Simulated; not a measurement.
# Gaps and decay in SnS2/ZnCl2 stacks, part 2 of 5

Wanted: band edges and complex bands along the stacking of SnS2/ZnCl2. The crystals are SnS2 1T layers and ZnCl2 1T layers, on a common net of side 3.68 Å (+0.0 % and +2.2 % against typed lattice constants near PBE's). Layer spacings come from each crystal relaxed along the normal on that net, and the joins take the mean spacing. The stacks are then relaxed. The first steps treat the bulk crystals alone.

PBE+D3(BJ) DFT, plane waves, PAW files (the session's first sound run).

So far, gap on path (eV): step 3 (band edges, strain 0, crystal SnS2 1T layers) 1.19.

### Step 4. Relaxing along the normal, strain 0.0222, crystal ZnCl2 1T layers

This step: PBE+D3(BJ) DFT, plane waves, PAW files.

System of this step: ZnCl2. It takes space group P-3m1 (No. 164, trigonal). The conventional cell has a = 3.680 Å, b = 3.680 Å, c = 5.900 Å, α = 90.00°, β = 90.00°, γ = 120.00°. Nearest to Cl lie 3 Zn at 2.52 Å. Nearest to Zn lie 6 Cl at 2.52 Å. Farther neighbours and most contacts between anions are not listed.

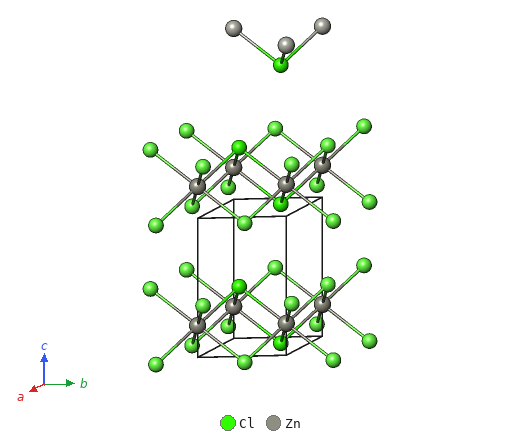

The cell of this step (chlorine green, zinc grey). 1×1×2 cells are drawn. Some periodic images of atoms are drawn too.

The crystal is held to the common net and relaxed along the normal.

Input file input.yaml:

```yaml
crystal:
  lattice:
    - [3.68, 0.0, 0.0]
    - [-1.84, 3.1869734859, 0.0]
    - [0.0, 0.0, 5.9]
  atoms:
    - { symbol: Cl, position: [0.3333333333, 0.6666666667, 0.0] }
    - { symbol: Zn, position: [0.0, 0.0, 0.2288135593] }
    - { symbol: Cl, position: [0.6666666667, 0.3333333333, 0.4576271186] }
kpoints:
  mp_grid: { grid: [8, 8, 4] }
scf:
  occupations: { method: fixed }
  max_iter: 120
hamiltonian:
  xc: pbe
  dispersion: d3bj
output: {}
relax:
  f_tol: 0.01
  max_steps: 40
  cell: { fix: [a, b, angles] }
```

Command:

```console
$ dft run input.yaml --threads 4 --pin off --max-ram 8192MiB --backend cpu --events-out ev --progress --plain --runs-dir out
```

Numbers of over 12 decimals in the logs are rounded to 6 here.

The program printed:

```text
[...]
Crystal: 3 atoms, lattice volume = 69.196 Å³
Basis set: ecut = 420 eV, 1387 PW (Γ), exchange–correlation on 50×50×80 points (8 copies of the dense FFT grid, shifted against one another)
Bands: 17, of which v1, the nominal top of the filled ones, is band 13 counted from 1 (12 counted from 0)
Symmetry: 12 space group operations
[...]
k-points: 35 of 256
[...]
SCF iter   1: F=—  HF=-5481.904765 eV  |F-HF|=—  |Δ(HF+E_count)|=         —  Δρ=1.02e-3  dr2=8.88e-4  ethr=1.77e-3  ⟨swp⟩=4.9  Hψ=2881  notcnv=0  defer=67
[...]
SCF iter   7: F=-5481.904383 eV  HF=-5481.904383 eV  |F-HF|=5.77e-9  |Δ(HF+E_count)|=   3.10e-8  Δρ=1.66e-6  dr2=2.84e-9  ethr=3.85e-10  ⟨swp⟩=4.0  Hψ=2098  notcnv=0
SCF 1 converged in 7 iterations: F = -5481.904383 eV  dr2 = 2.84e-9
[...]
relax step   1: F+E_penalty+E_count = -5481.90438274 eV  Δ(F+E_penalty+E_count) = +0.000e0 eV  max|allowed force component| = 1.537e-1 eV/Å  Δτ_max = 0.0000 Å  P = -2.877 GPa  Ω = 69.196 Å³  fix = [a, b, alpha, beta, gamma]  reactions: a -3.618, b -3.618 GPa  (7 SCF iters, dr2 threshold 1.00e-7 eV, accepted)
Crystal: 3 atoms, lattice volume = 68.411 Å³
Basis set: ecut = 420 eV, 1363 PW (Γ), exchange–correlation on 50×50×80 points (8 copies of the dense FFT grid, shifted against one another)
[...]
SCF iter   5: F=-5481.910124 eV  HF=-5481.910124 eV  |F-HF|=1.32e-7  |Δ(HF+E_count)|=   2.07e-6  Δρ=9.42e-6  dr2=7.22e-8  ethr=1.15e-9  ⟨swp⟩=3.1  Hψ=2556  notcnv=0
SCF 2 converged in 5 iterations: F = -5481.910124 eV  dr2 = 7.22e-8
relax step   2: F+E_penalty+E_count = -5481.91012423 eV  Δ(F+E_penalty+E_count) = -5.741e-3 eV  max|allowed force component| = 2.280e-2 eV/Å  Δτ_max = 0.0109 Å  P = -2.138 GPa  Ω = 68.411 Å³  energy of the carried Pulay correction = +2.131e-4 eV  fix = [a, b, alpha, beta, gamma]  reactions: a -3.072, b -3.072 GPa  (5 SCF iters, dr2 threshold 3.00e-7 eV, accepted)
Crystal: 3 atoms, lattice volume = 67.476 Å³
Basis set: ecut = 420 eV, 1339 PW (Γ), exchange–correlation on 50×50×80 points (8 copies of the dense FFT grid, shifted against one another)
[...]
SCF iter   6: F=-5481.912083 eV  HF=-5481.912083 eV  |F-HF|=5.33e-8  |Δ(HF+E_count)|=   4.39e-7  Δρ=6.23e-6  dr2=2.82e-8  ethr=7.09e-10  ⟨swp⟩=4.9  Hψ=2159  notcnv=0
SCF 3 converged in 6 iterations: F = -5481.912083 eV  dr2 = 2.82e-8
relax step   3: F+E_penalty+E_count = -5481.91208284 eV  Δ(F+E_penalty+E_count) = -1.959e-3 eV  max|allowed force component| = 2.120e-2 eV/Å  Δτ_max = 0.0163 Å  P = -2.047 GPa  Ω = 67.476 Å³  energy of the carried Pulay correction = +4.704e-4 eV  fix = [a, b, alpha, beta, gamma]  reactions: a -3.039, b -3.039 GPa  (6 SCF iters, dr2 threshold 1.84e-7 eV, accepted)
[...]
relax step   4: F+E_penalty+E_count = -5481.91267428 eV  Δ(F+E_penalty+E_count) = -5.914e-4 eV  max|allowed force component| = 4.583e-4 eV/Å  Δτ_max = 0.0155 Å  P = -2.023 GPa  Ω = 66.732 Å³  energy of the carried Pulay correction = +6.775e-4 eV  fix = [a, b, alpha, beta, gamma]  reactions: a -3.057, b -3.057 GPa  (6 SCF iters, dr2 threshold 2.81e-8 eV, accepted)
[...]
relax step   5: F+E_penalty+E_count = -5481.91265139 eV  Δ(F+E_penalty+E_count) = +2.289e-5 eV  max|allowed force component| = 1.416e-4 eV/Å  Δτ_max = 0.0024 Å  P = -2.046 GPa  Ω = 66.874 Å³  energy of the carried Pulay correction = +6.379e-4 eV  fix = [a, b, alpha, beta, gamma]  reactions: a -3.068, b -3.068 GPa  (8 SCF iters, accepted)
[...]
SCF iter   6: F=-5481.912082 eV  HF=-5481.912082 eV  |F-HF|=1.00e-11  |Δ(HF+E_count)|=  1.18e-10  Δρ=1.14e-7  dr2=3.26e-12  ethr=1.00e-12  ⟨swp⟩=6.0  Hψ=2801  notcnv=0
SCF 6 converged in 6 iterations: F = -5481.912082 eV  dr2 = 3.26e-12
relax step   6: F+E_penalty+E_count = -5481.91208240 eV  Δ(F+E_penalty+E_count) = +5.690e-4 eV  max|allowed force component| = 2.584e-4 eV/Å  Δτ_max = 0.0000 Å  P = -2.047 GPa  Ω = 66.874 Å³  fix = [a, b, alpha, beta, gamma]  reactions: a -3.067, b -3.067 GPa  stress off target by 7.37e-3 GPa on what of the cell is left free  SCF on the basis re-selected at this cell (its energy is not comparable with the rows above)  (6 SCF iters)
[...]
SCF converged after 6 iterations
Free energy (F): -5481.912082 eV
[...]
Internal energy: -5481.912082 eV  (E = F + TS)
E sigma→0 (E₀):  -5481.912082 eV
Fermi energy:    2.629106 eV
[...]
--- Forces (eV/Å), atoms counted from 1 ---
  atom   1  Cl     0.00000000     0.00000000    -0.00025843
  atom   2  Zn     0.00000000     0.00000000     0.00000000
  atom   3  Cl     0.00000000    -0.00000000     0.00025843
  max |Σ_I F_I| component: 3.70e-17 eV/Å
--- Stress (GPa, compression-positive) ---
       -3.067488       0.000000      -0.000000
        0.000000      -3.067488       0.000000
       -0.000000       0.000000      -0.007371
  P = ⅓ Tr σ = -2.0474 GPa (-20.474 kbar)
--- Relaxed structure (5 steps of the walk, 5 accepted, 1 SCFs on fresh bases) ---
[...]
cell:  # Å, volume = 66.8740 Å³
    - [3.680000, 0, 0]
    - [-1.840000, 3.186973, 0]
    - [0, 0, 5.702048]
  atoms:
    - { symbol: Cl, position: [0.333333, 0.666667, -0.00313007] }
    - { symbol: Zn, position: [0, 0, 0.228814] }
    - { symbol: Cl, position: [0.666667, 0.333333, 0.460757] }
```

Wall time 3.6 s (4 threads of Intel Xeon 6975P-C (Granite Rapids), shared host); peak memory 0.44 GiB; 9.1 s of CPU time.

Step by step:

| step | energy less that of the first step (eV) | largest force component (eV/Å) | pressure (GPa) | volume (Å³) |
| --- | --- | --- | --- | --- |
| 1 | 0.0000 | 0.1537 | -2.88 | 69.20 |
| 2 | -0.0057 | 0.0228 | -2.14 | 68.41 |
| 3 | -0.0077 | 0.0212 | -2.05 | 67.48 |
| 4 | -0.0083 | 0.0005 | -2.02 | 66.73 |
| 5 | -0.0083 | 0.0001 | -2.05 | 66.87 |
| 6* | -0.0077 | 0.0003 | -2.05 | 66.87 |

Relaxation steps marked * repeat the geometry before them on a plane-wave basis chosen anew for their cell, so energy and pressure can jump there.

The run keeps the 12 symmetry operations that it works with, so distortions that break them were not tested.

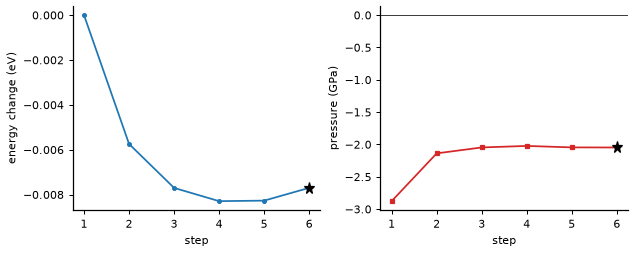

Energy and pressure along the relaxation. Stars mark steps on a basis chosen anew.

| conventional cell, symmetrised | before | after | change |
| --- | --- | --- | --- |
| a (Å) | 3.680 | 3.680 | -0.0 % |
| b (Å) | 3.680 | 3.680 | -0.0 % |
| c (Å) | 5.900 | 5.702 | -3.4 % |
| volume (Å³/atom) | 23.07 | 22.29 | -3.4 % |

The atoms that moved most (Å, as changes of fractional coordinates times the final cell):

| atom | dx | dy | dz | length |
| --- | --- | --- | --- | --- |
| Cl1 | 0.000 | 0.000 | -0.018 | 0.018 |
| Cl3 | 0.000 | 0.000 | 0.018 | 0.018 |

The relaxed structure:

```cif
data_structure
_symmetry_space_group_name_H-M 'P 1'
_symmetry_Int_Tables_number 1
_cell_length_a 3.6800
_cell_length_b 3.6800
_cell_length_c 5.7020
_cell_angle_alpha 90.000
_cell_angle_beta 90.000
_cell_angle_gamma 120.000
_cell_volume 66.87
loop_
_atom_site_label
_atom_site_type_symbol
_atom_site_fract_x
_atom_site_fract_y
_atom_site_fract_z
_atom_site_occupancy
Cl1 Cl 0.33333 0.66667 0.99687 1
Zn2 Zn 0.00000 0.00000 0.22881 1
Cl3 Cl 0.66667 0.33333 0.46076 1
```

This step gave:

* free energy: -5481.9121 eV
* Fermi energy: 2.629 eV
* pressure: -2.047 GPa

The relaxation ends with a largest force component of 2.6e-4 eV/Å.

### Step 5. The bulk crystal and its band edges, strain 0.0222, crystal ZnCl2 1T layers

This step: PBE DFT, plane waves, PAW files.

The band edges of the next crystal.

Input file input.yaml:

```yaml
crystal:
  lattice:
    - [3.68, 0.0, 0.0]
    - [-1.84, 3.1869734859, 0.0]
    - [0.0, 0.0, 5.7020480038]
  atoms:
    - { symbol: Cl, position: [0.3333333333, 0.6666666667, -0.0031300727] }
    - { symbol: Zn, position: [0.0, 0.0, 0.2288135593] }
    - { symbol: Cl, position: [0.6666666667, 0.3333333333, 0.4607571913] }
kpoints:
  mp_grid: { grid: [8, 8, 4] }
  band_path: { path: [VBM, CBM], npoints: 24 }
scf:
  occupations: { method: fixed }
  max_iter: 120
hamiltonian:
  xc: pbe
output:
  eigenvalues: true
checkpoint:
  write: ZnCl2.run
  compress: false
  write_wavefunctions: false
```

The program printed:

```text
[...]
Crystal: 3 atoms, lattice volume = 66.874 Å³
Basis set: ecut = 420 eV, 1339 PW (Γ)
Bands: 17, of which v1, the nominal top of the filled ones, is band 13 counted from 1 (12 counted from 0)
Symmetry: 12 space group operations
[...]
k-points: 35 of 256
[...]
SCF iter   1: F=—  HF=-5481.238991 eV  |F-HF|=—  |Δ(HF+E_count)|=         —  Δρ=1.09e-3  dr2=5.98e-4  ethr=1.77e-3  ⟨swp⟩=4.9  Hψ=2864  notcnv=0  defer=67
[...]
SCF iter   8: F=-5481.238702 eV  HF=-5481.238702 eV  |F-HF|=6.68e-9  |Δ(HF+E_count)|=   3.77e-8  Δρ=3.33e-6  dr2=9.56e-9  ethr=3.85e-10  ⟨swp⟩=5.8  Hψ=2182  notcnv=0
SCF 1 converged in 8 iterations: F = -5481.238702 eV  dr2 = 9.56e-9
[...]
SCF converged after 8 iterations
Free energy (F): -5481.238702 eV
[...]
Internal energy: -5481.238702 eV  (E = F + TS)
E sigma→0 (E₀):  -5481.238702 eV
Fermi energy:    2.629181 eV
[...]
--- Band table (eV; the first three rows and the last of 35) ---
  k-point 0: bands = [... 9 lower, 2.0732, 2.3724, 2.3724, 2.6292, 6.4864, 8.9556, 11.5429, 11.5429]
  k-point 1: bands = [... 9 lower, 2.0296, 2.0755, 2.4220, 2.4220, 6.9666, 8.9782, 11.4424, 11.4424]
  k-point 2: bands = [... 9 lower, 1.9949, 1.9949, 2.4626, 2.4626, 7.4355, 8.9679, 11.3510, 11.3510]
  k-point 34: bands = [... 9 lower, 0.0967, 0.6957, 2.4594, 2.5404, 8.0083, 11.0682, 11.3699, 12.2884]
```

The job ended after 1.8 s (4 threads; peak memory 0.41 GiB; 5.2 s of CPU time).

Numbers from this step:

* free energy: -5481.2387 eV
* gap on the k-mesh: 3.857 eV
* gap on path: 3.857 eV, by band count; negative where bands overlap
* edge places on path: 0, 0 1/A along the path

Levels at VBM (eV): -5.05, -5.05, -5.00, -4.63, -4.63, -3.20, -0.56, -0.56, -0.26, -0.26, 0.00, 3.86, 6.33.

The searched edges give 3.86 eV, as on the mesh.

### Step 6. Relaxation, stack SnS2 6 / ZnCl2 6, atomic layers of each crystal 6×6

This step: PBE+D3(BJ) DFT, plane waves, PAW files.

System of this step: SnS2 (6) / ZnCl2 (6). The cell holds 12 atoms: 4 S, 2 Sn, 4 Cl and 2 Zn. Its edges and angles: a = 3.680 Å, b = 3.680 Å, c = 22.988 Å, α = 90.0°, β = 90.0°, γ = 120.0°. Regions: 0: SnS2, 6 atoms (4 S and 2 Sn); 1: ZnCl2, 6 atoms (4 Cl and 2 Zn). The structure's axis is c.

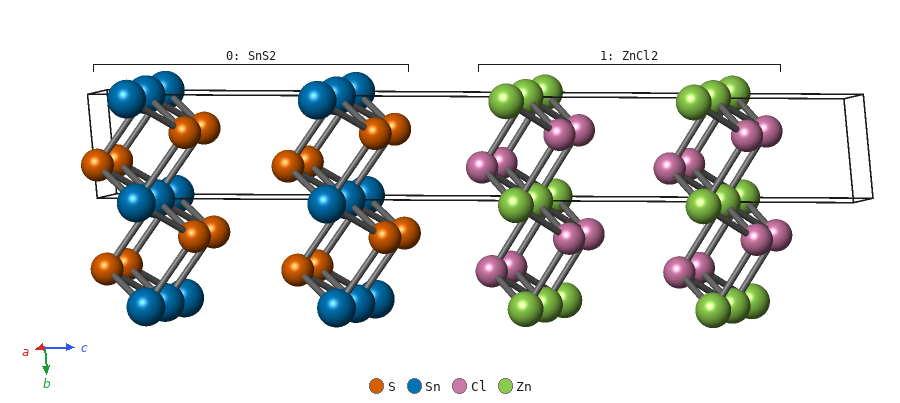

The cell of this step (sulfur orange, tin blue, chlorine pink, zinc green). 2×2×1 cells are drawn. Some periodic images of atoms are drawn too.

The stack is relaxed at a fixed cell, since the spacings at the joins were only estimated. The total length stays as laid.

Input file input.yaml:

```yaml
crystal:
  lattice:
    - [3.68, 0.0, 0.0]
    - [-1.84, 3.1869734859, 0.0]
    - [0.0, 0.0, 22.9878086378]
  atoms:
    - { symbol: S, position: [0.3333333333, 0.6666666667, 0.0] }
    - { symbol: Sn, position: [0.0, 0.0, 0.0641431189] }
    - { symbol: S, position: [0.6666666667, 0.3333333333, 0.1282862377] }
    - { symbol: S, position: [0.3333333333, 0.6666666667, 0.25195339] }
    - { symbol: Sn, position: [0.0, 0.0, 0.3160965089] }
    - { symbol: S, position: [0.6666666667, 0.3333333333, 0.3802396277] }
    - { symbol: Cl, position: [0.3333333333, 0.6666666667, 0.5085636772] }
    - { symbol: Zn, position: [0.0, 0.0, 0.5660965089] }
    - { symbol: Cl, position: [0.6666666667, 0.3333333333, 0.6236293405] }
    - { symbol: Cl, position: [0.3333333333, 0.6666666667, 0.7566102872] }
    - { symbol: Zn, position: [0.0, 0.0, 0.8141431189] }
    - { symbol: Cl, position: [0.6666666667, 0.3333333333, 0.8716759505] }
kpoints:
  mp_grid: { grid: [8, 8, 2] }
scf:
  occupations: { method: fixed }
  max_iter: 120
hamiltonian:
  xc: pbe
  dispersion: d3bj
output:
  eigenvalues: false
  forces: true
relax:
  f_tol: 0.02
  max_steps: 40
```

The program printed:

```text
settings of this run that can trade accuracy for cost: output.eigenvalues: false. Do not mix this run's numbers with those of runs without the same settings; the input reference describes each key
[...]
Crystal: 12 atoms, lattice volume = 269.602 Å³
Basis set: ecut = 420 eV, 5297 PW (Γ), exchange–correlation on 50×50×320 points (8 copies of the dense FFT grid, shifted against one another)
Bands: 64, of which v1, the nominal top of the filled ones, is band 52 counted from 1 (51 counted from 0)
Symmetry: 12 space group operations
[...]
k-points: 20 of 128
[...]
SCF iter   1: F=—  HF=-26624.593858 eV  |F-HF|=—  |Δ(HF+E_count)|=         —  Δρ=1.23e-3  dr2=1.50e-2  ethr=1.77e-3  ⟨swp⟩=4.7  Hψ=4376  notcnv=0  defer=200
[...]
SCF iter   6: F=-26624.591448 eV  HF=-26624.591450 eV  |F-HF|=2.04e-6  |Δ(HF+E_count)|=   6.29e-7  Δρ=2.40e-5  dr2=1.67e-6  ethr=8.62e-9  ⟨swp⟩=2.9  Hψ=4601  notcnv=0
SCF 1 converged in 6 iterations: F = -26624.591448 eV  dr2 = 1.67e-6
[...]
relax step   1: F+E_penalty+E_count = -26624.59144775 eV  Δ(F+E_penalty+E_count) = +0.000e0 eV  max|allowed force component| = 3.539e-2 eV/Å  Δτ_max = 0.0000 Å  (6 SCF iters, dr2 threshold 1.00e-5 eV, accepted)
[...]
SCF iter   9: F=-26624.578013 eV  HF=-26624.578013 eV  |F-HF|=2.86e-8  |Δ(HF+E_count)|=   3.36e-7  Δρ=3.26e-6  dr2=6.15e-8  ethr=9.62e-11  ⟨swp⟩=3.0  Hψ=5023  notcnv=0
SCF 2 converged in 9 iterations: F = -26624.578013 eV  dr2 = 6.15e-8
relax step   2: F+E_penalty+E_count = -26624.57801340 eV  Δ(F+E_penalty+E_count) = +1.343e-2 eV  max|allowed force component| = 6.292e-2 eV/Å  Δτ_max = 0.0933 Å  (9 SCF iters, rejected (line search))
SCF iter   1: F=—  HF=-26624.644421 eV  |F-HF|=—  |Δ(HF+E_count)|=         —  Δρ=8.90e-3  dr2=2.55e-1  ethr=2.35e-3  ⟨swp⟩=3.5  Hψ=2957  notcnv=0  defer=156
[...]
SCF iter   9: F=-26624.592559 eV  HF=-26624.592559 eV  |F-HF|=3.02e-8  |Δ(HF+E_count)|=   1.90e-7  Δρ=2.25e-6  dr2=2.60e-8  ethr=9.62e-11  ⟨swp⟩=4.2  Hψ=4259  notcnv=0
SCF 3 converged in 9 iterations: F = -26624.592559 eV  dr2 = 2.60e-8
relax step   3: F+E_penalty+E_count = -26624.59255878 eV  Δ(F+E_penalty+E_count) = -1.111e-3 eV  max|allowed force component| = 1.074e-2 eV/Å  Δτ_max = 0.0261 Å  (9 SCF iters, accepted)
SCF converged after 9 iterations
Free energy (F): -26624.592559 eV
[...]
Internal energy: -26624.592559 eV  (E = F + TS)
E sigma→0 (E₀):  -26624.592559 eV
Fermi energy:    5.138743 eV
[...]
--- Forces (eV/Å), atoms counted from 1 ---
  atom   1  S      0.00000000     0.00000000    -0.01074196
  atom   2  Sn     0.00000000    -0.00000000     0.00176036
  atom   3  S      0.00000000    -0.00000000     0.01038668
  atom   4  S      0.00000000     0.00000000    -0.01038668
  atom   5  Sn    -0.00000000     0.00000000    -0.00176036
  atom   6  S      0.00000000    -0.00000000     0.01074196
  atom   7  Cl     0.00000000     0.00000000    -0.00358331
  atom   8  Zn    -0.00000000     0.00000000    -0.00152055
  atom   9  Cl     0.00000000    -0.00000000     0.00366770
  atom  10  Cl     0.00000000     0.00000000    -0.00366770
  atom  11  Zn     0.00000000     0.00000000     0.00152055
  atom  12  Cl    -0.00000000    -0.00000000     0.00358331
  max |Σ_I F_I| component: 1.11e-16 eV/Å
--- Relaxed structure (3 steps of the walk, 2 accepted, 0 SCFs on fresh bases) ---
  F+E_penalty+E_count = -26624.59255878 eV   max|allowed force component| = 1.074e-2 eV/Å
  atoms:
    - { symbol: S, position: [0.333333, 0.666667, 0.000728508] }
    - { symbol: Sn, position: [4.435179039574203e-19, 0, 0.064783] }
    - { symbol: S, position: [0.666667, 0.333333, 0.128868] }
    - { symbol: S, position: [0.333333, 0.666667, 0.251372] }
    - { symbol: Sn, position: [-4.435179039574211e-19, 0, 0.315457] }
    - { symbol: S, position: [0.666667, 0.333333, 0.379511] }
    - { symbol: Cl, position: [0.333333, 0.666667, 0.509698] }
    - { symbol: Zn, position: [6.782017590498624e-19, 0, 0.567074] }
    - { symbol: Cl, position: [0.666667, 0.333333, 0.624508] }
    - { symbol: Cl, position: [0.333333, 0.666667, 0.755731] }
    - { symbol: Zn, position: [-6.782017590498621e-19, 0, 0.813165] }
    - { symbol: Cl, position: [0.666667, 0.333333, 0.870542] }
[...]
```

Elapsed: 12 s, on 4 threads; peak memory 0.96 GiB; 41 s of CPU time.

Step by step:

| step | energy less that of the first step (eV) | largest force component (eV/Å) |
| --- | --- | --- |
| 1 | 0.0000 | 0.0354 |
| 2 | 0.0134 | 0.0629 |
| 3 | -0.0011 | 0.0107 |

Relaxation step 2 was tried and not accepted.

Forces are held to the 12 operations that the run works with; a distortion that breaks them can't arise in this run.

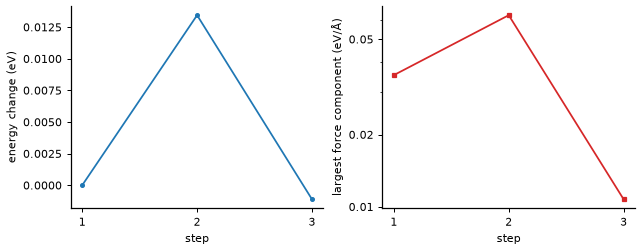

Energy and largest force along the relaxation.

The atoms that moved most (Å):

| atom | dx | dy | dz | length |
| --- | --- | --- | --- | --- |
| Cl7 | 0.000 | 0.000 | 0.026 | 0.026 |
| Cl12 | 0.000 | 0.000 | -0.026 | 0.026 |
| Zn11 | 0.000 | 0.000 | -0.022 | 0.022 |
| Zn8 | 0.000 | 0.000 | 0.022 | 0.022 |
| Cl9 | 0.000 | 0.000 | 0.020 | 0.020 |
| Cl10 | 0.000 | 0.000 | -0.020 | 0.020 |
| S1 | 0.000 | 0.000 | 0.017 | 0.017 |
| S6 | 0.000 | 0.000 | -0.017 | 0.017 |

This step gave:

| Item | Value |
| --- | --- |
| free energy | -26624.5926 eV |
| Fermi energy | 5.139 eV |

The largest force component on a free atom ends at 0.011 eV/Å.

(Continued in part 3 of 5.)

[Logs are printed without paths, hosts, clocks, repeated set-up lines and the standing remarks that a program may print on its own settings, such as how far it seeks lower states.]

[Hosts, paths, dates, database ids (printed as entryN), source tags and the programs' standing remarks are cut or masked in the printed files.]
